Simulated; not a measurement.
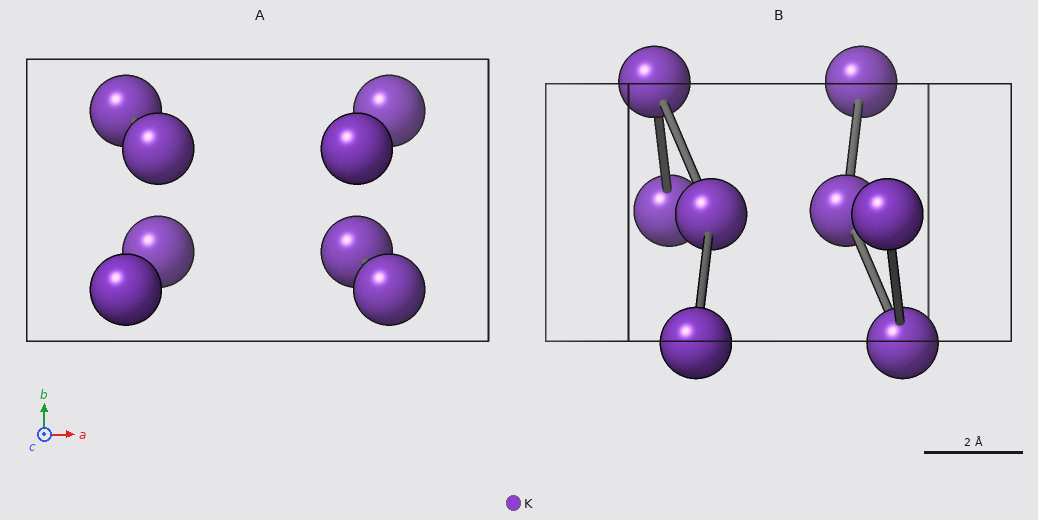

Two geometries of crystalline K (built on the F_15 type) (coarse preliminary run), drawn at one scale. One is the start of a relaxation, the other its converged end. A ball-and-stick model of the conventional cell (2 times the calculation's cell), seen along the c axis. Lengths and directions refer to the drawn axes.

Method: DFT PBE, scalar-relativistic, plane waves, PAW. (plane-wave cutoff 420 eV; k-point mesh 4 × 4 × 2; occupations gaussian; smearing width 0.1 eV; no spin polarisation; cell and atoms relaxed; force threshold 0.04 eV/Å; at most 70 steps)

Q: Which geometry has the lower energy?

A: Structure B is the relaxed one. Case: F type (C2/c, No. 15). The largest moves relative to the cell, 1.08 Å, are those of K atoms. The volume changes by −14.8 %, with a 9.733 → 7.951 Å (−18.3 %), b 5.804 → 5.301 Å (−8.7 %), c 12.882 → 14.373 Å (+11.6 %), β 102.2° → 90.5°. Some distances before and after: K–K 2.632 → 4.585 Å, K–K 5.620 → 4.497 Å, K–K 4.999 → 4.512 Å. New bonds form: K–K (5.62 → 4.50 Å). The space group stays C2/c (No. 15). After 9 accepted moves (10 points after the start) the energy has fallen by 587 meV per atom. Largest force component: 2 eV/Å at the start, 0.011 eV/Å at the end. The pressure goes from 0.70 to −0.03 GPa. At 1 point the geometry stayed and the basis and grid were re-selected for the new cell (energy shift of 0.3 meV per atom at most each time). The run took roughly 60 core-seconds on a shared host.
